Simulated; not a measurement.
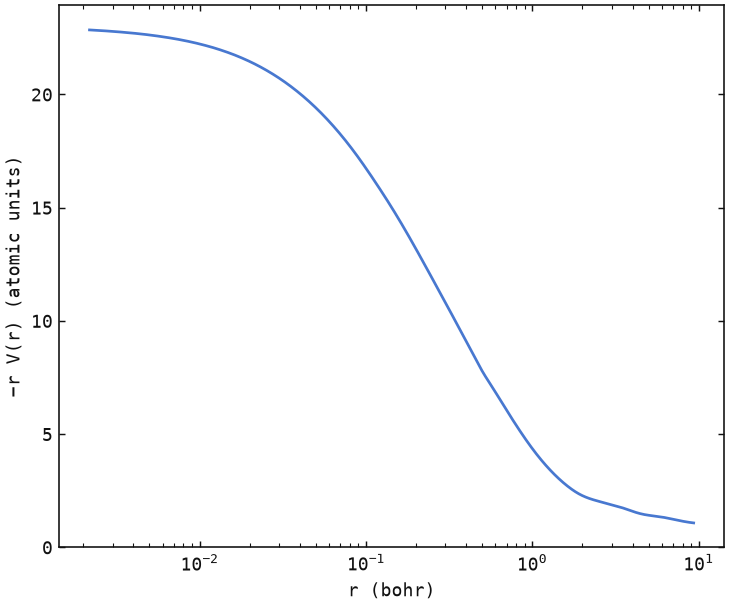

The plot shows the screened charge −r V(r) of the Kohn-Sham potential for an atom or ion. Theory: scalar-relativistic Kohn-Sham, PBEsol, spin-polarised, spherical densities, point nucleus (computed with the in-house radial solver).

Question: Estimate the nuclear charge and the net charge, and name the species.

Answer: The curve was computed for V⁺ (Z = 23) in [Ar] 3d2 4s2 (both spins equally filled). Close to the nucleus it reaches 22.9, near the nuclear charge 23. It falls through 12, midway between the nuclear and the ionic charge, at r = 0.25 bohr, and stands at 1.08 at the end of the plot (r = 9.3 bohr); the net charge is +1. The exact potential would level off one unit above the net charge. The configuration can't be read off this curve.

Timing: the run behind this took 0.14 s of wall time on one thread of Arm Neoverse V2. The host was shared with other jobs.
